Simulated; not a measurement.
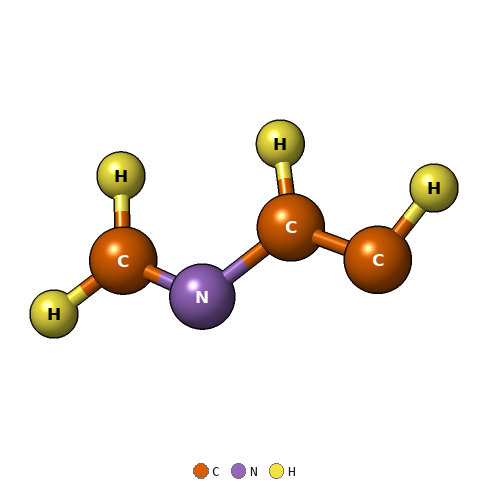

Charge −1, singlet. Computed geometry: PBE0-D4/def2-TZVPD optimisation. No frequency run is at hand to confirm it as a minimum. Method: RKS r2SCAN-D4/def2-TZVPPD.

Question: What is the dispersion correction?

Answer: −3.6 kJ/mol.

The r2SCAN-D4/def2-TZVPPD run behind this (8 atoms in its input) took 4.5 s of wall time on 2 threads of Arm Neoverse V1. The host was shared, and the program was a development build.
